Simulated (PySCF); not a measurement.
**NMR shielding calculation of SiPH$_{6}$S (charge +1)**

System: SiPH$_{6}$S, charge +1, SMILES [PH3+][SiH2]S.
Method: GIAO PBE0/pcSseg-1 NMR shielding, non-relativistic, gas phase (PySCF 2.14.0).

The geometry comes from this level: GFN2-xTB, MD frame at 800 fs, 200 K. It belongs to a series of runs on one base structure; here: MD frame at 800 fs, 200 K. Figures and captions count atoms from 1; the log counts them from 0 in places.

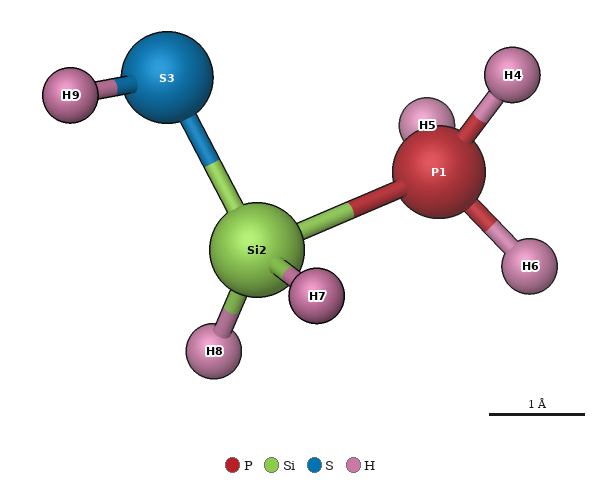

**Figure 1.** The input geometry (ball-and-stick view, seen at a tilt; atoms are numbered from 1 in the order of the input).

### Key numbers

- outcome: converged
- total energy: −1031.942488 hartree
- HOMO: −12.43 eV
- LUMO: −6.11 eV
- isotropic shielding, P: 501.3 ppm
- isotropic shielding, Si: 363.6 ppm
- isotropic shielding, S: 777.0 ppm
- isotropic shielding, H: 25.3 to 29.8 ppm
- hardware: 1 CPU thread, shared host
- wall time: 11 s
- peak memory: 0.44 GiB

### The input
```
{"job": {"kind": "nmr", "xc": "PBE0", "basis": "pcSseg-1", "pop": false}, "charge": 1, "multiplicity": 1}
P     -2.310800     0.100900     0.370600
Si    -0.045100    -0.505900    -0.023000
S      0.707000     1.385000     0.296800
H     -2.943300     1.102800    -0.356500
H     -2.685200     0.517800     1.616000
H     -3.160900    -0.969700     0.117500
H     -0.158200    -0.954400    -1.399900
H      0.152500    -1.599300     0.962100
H      1.962500     1.324200    -0.094600
```

The first line tells a small driver script what to run in PySCF; the rest is the geometry in Å.

Run as:
```bash
OMP_NUM_THREADS=1 python <driver script> task.json out
```

### What the program printed
```
coarse grid: 8592 points
cycle   1  E = -1031.8957630296  dE =  3.546e-01  |g| = 2.853e-01  |ddm| = 2.616e+00
cycle   2  E = -1031.8980798537  dE = -2.317e-03  |g| = 2.921e-01  |ddm| = 8.079e-01
cycle   3  E = -1031.9232446431  dE = -2.516e-02  |g| = 3.404e-02  |ddm| = 4.586e-01
cycle   4  E = -1031.9235537159  dE = -3.091e-04  |g| = 9.098e-03  |ddm| = 6.235e-02
cycle   5  E = -1031.9235749348  dE = -2.122e-05  |g| = 2.087e-03  |ddm| = 1.401e-02
cycle   6  E = -1031.9235759081  dE = -9.733e-07  |g| = 4.573e-04  |ddm| = 2.643e-03
final grid: 67832 points
cycle   7  E = -1031.9424847393  dE = -1.145e-05  |g| = 3.603e-03  |ddm| = 1.675e-02
cycle   8  E = -1031.9424846260  dE =  1.132e-07  |g| = 3.475e-03  |ddm| = 8.646e-03
cycle   9  E = -1031.9424875342  dE = -2.908e-06  |g| = 2.655e-04  |ddm| = 4.797e-03
cycle  10  E = -1031.9424875596  dE = -2.537e-08  |g| = 5.841e-05  |ddm| = 5.068e-04
cycle  11  E = -1031.9424875605  dE = -8.961e-10  |g| = 1.528e-05  |ddm| = 8.011e-05
```

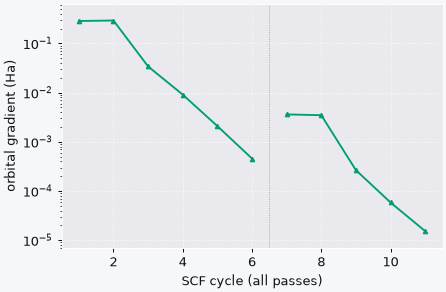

**Figure 2.** Convergence of the self-consistent field: orbital gradient against the SCF cycle. The dotted line marks the change from a coarse to the final integration grid. The first 6 cycles use a coarse grid, the final grid takes over at cycle 7, and the field converges after 11 cycles in all.

```
converged SCF energy = -1031.9424875605

GIAO shielding tensors (ppm)
atom      isotropic    diamagn.    paramagn.     s11        s22        s33       span
  0 P      501.301     967.878    -466.577    468.948    497.273    537.683     68.735
  1 Si     363.555     878.182    -514.627    326.959    343.385    420.320     93.361
  2 S      777.046    1057.962    -280.917    694.946    716.494    919.696    224.750
  3 H       26.689      27.084      -0.394     22.373     23.313     34.381     12.008
  4 H       27.248      27.535      -0.287     22.826     23.772     35.146     12.320
  5 H       26.860      26.498       0.362     22.349     22.906     35.326     12.977
  6 H       25.712      27.796      -2.084     22.084     23.196     31.856      9.772
  7 H       25.318      26.871      -1.553     21.547     22.873     31.533      9.986
  8 H       29.789      28.917       0.872     21.564     24.155     43.648     22.084
```

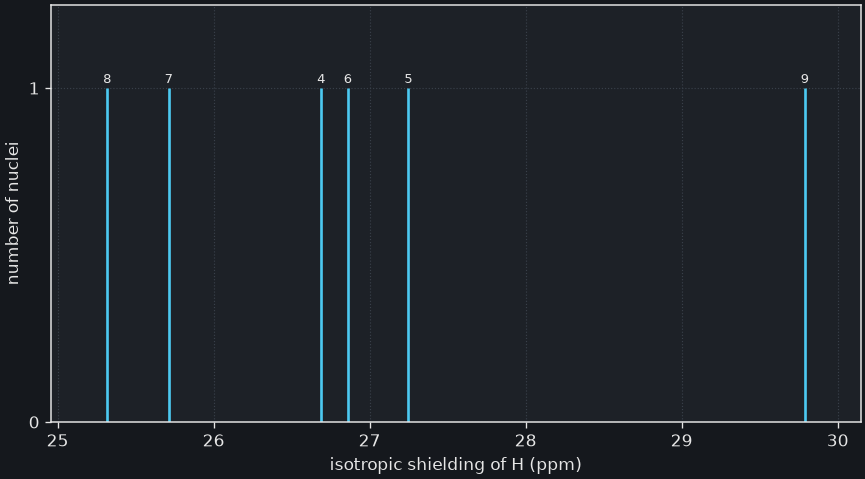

**Figure 3.** Isotropic shieldings of the hydrogen nuclei in this fixed geometry, labelled by atom number; shielding grows to the right, so chemical shift grows to the left. The least shielded is H8 (25.3 ppm), the most shielded H9 (29.8 ppm).

Hardware used: one thread of Intel Xeon at 2.5 GHz. The machine was shared with other jobs.
